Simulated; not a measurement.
# KMgH3 (model cell, started as cubic perovskite with Mg in the octahedra): heat capacity C_V against temperature, fitted and tested on a withheld row

System: KMgH3 (model cell, started as cubic perovskite with Mg in the octahedra), 1 K, 1 Mg and 3 H in the cell, space group Pm-3m. Cell as run: a = 3.913, b = 3.913, c = 3.913 Å, angles 90.0, 90.0, 90.0°, 5 atoms. From the study “KMgH3 (model cell, started as cubic perovskite with Mg in the octahedra): from the cell to its phonons”.

Method: DFT LDA, scalar-relativistic, plane waves, PAW; PAW set soft_1. Settings shared by all rows: cutoff 420 eV, 8×8×8 k-mesh, 4×4×4 q-mesh, fixed occupations, PAW set soft 1. Without the field, the optical modes at Γ span 196 to 1270 cm⁻¹. With the macroscopic field of the longitudinal modes the top of the zone-centre spectrum lies at 1364 cm⁻¹, against 1270 cm⁻¹ without it. The starting cell was built on a prototype and not taken from a measurement, so the phase need not exist. These are harmonic frequencies at zero temperature: anharmonic shifts, linewidths and thermal expansion are left out.

Harmonic thermodynamic functions per atom, from the density of states. Interpolated from a 4×4×4 q mesh.

Results; the value marked ? is withheld:

```csv
temperature (K),heat capacity C_V (J/mol-atom/K)
0,0.00
50,2.15
100,5.95
200,10.70
300,14.33
400,17.01
500,18.93
600,20.30
700,21.28
800,?
900,22.53
1000,22.94
```

Choose a law, fit it, and give the withheld heat capacity C_V (temperature = 800 K).

**Law.** At high temperature the harmonic heat capacity approaches 3R as C_V = 3R (1 − Θ²/20T²), a straight line in 1/T², with Θ the second-moment Debye temperature. Only rows above 0.85 × 3R are used. In symbols, C_V = c0 + c1 (10⁴/T²), with heat capacity C_V in J/mol-atom/K.

**Fit.** Least squares on 3 rows: the means are 0.0142513 for 10⁴/T² and 22.25 for the value; the sums about the means are Sxx = 5.9609e-5 and Sxy = -0.00943888. So c1 = Sxy/Sxx = -158.347 and c0 = 22.25 − c1 × 0.0142513 = 24.5067.

```csv
temperature (K),10⁴/T²,computed,fit,computed − fit
700,0.020408,21.28,21.275,0.005
900,0.012346,22.53,22.552,-0.022
1000,0.01,22.94,22.923,0.017
```

The intercept, 24.51, stands against 3R = 24.94 J/(mol K). From the slope, Θ = √(−20 × 10⁴ c1 / c0) = 1140 K. The 1/T⁴ term that the line leaves out flattens the slope, so this Θ is somewhat low.

**Prediction.** At temperature = 800 K, 10⁴/T² = 0.015625, so the law predicts 22.033 J/mol-atom/K. The computed value is 22.00 J/mol-atom/K, 0.033 below the prediction (0.1 % of it). The row lies between fitted rows, so this is an interpolation.

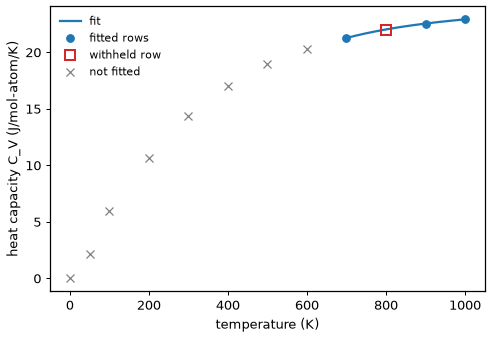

The rows, the fitted law and the withheld row.

Run time: 5.3 min on 4 threads of Arm Neoverse V1, shared host (DFPT phonons, LDA, KMgH3, 5 atoms, k-mesh 8×8×8, cutoff 420 eV, q-mesh 4×4×4).

[Logs are printed without paths, hosts, clocks, repeated set-up lines and the standing remarks that a program may print on its own settings, such as how far it seeks lower states.]

[Hosts, paths, dates, database ids (printed as entryN), source tags and the programs' standing remarks are cut or masked in the printed files.]
